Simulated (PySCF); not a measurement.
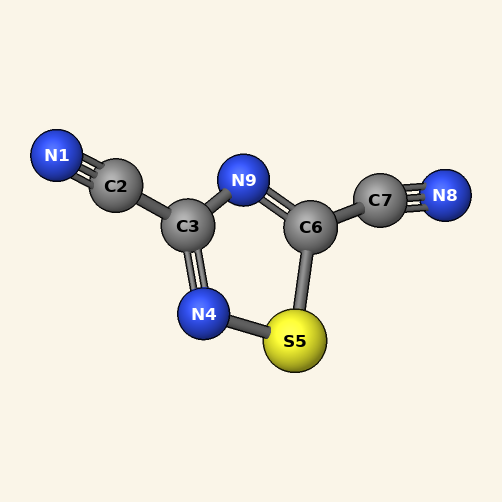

The questions are on isotropic NMR shieldings of the N atoms. Geometry: a distorted geometry made from a computed GFN2-xTB structure, not a minimum. Method: GIAO PBE0/pcSseg-1 NMR shielding, non-relativistic, gas phase (PySCF 2.14.0).

Which N atom is the most shielded (lowest chemical shift)?

N9 (−68.9 ppm).

Which N atom is the least shielded (highest chemical shift)?

N4 (−131.1 ppm).

How wide is the range of N shifts?

62.2 ppm.

Give the isotropic NMR shieldings of the N atoms atom by atom.

```
atom  σ (ppm)
  N1    −81.2
  N4   −131.1
  N8   −119.3
  N9    −68.9
```

The PBE0/pcSseg-1 NMR shielding run behind this (9 atoms in its input) needed 8.7 s of wall time on one thread (processor not recorded).
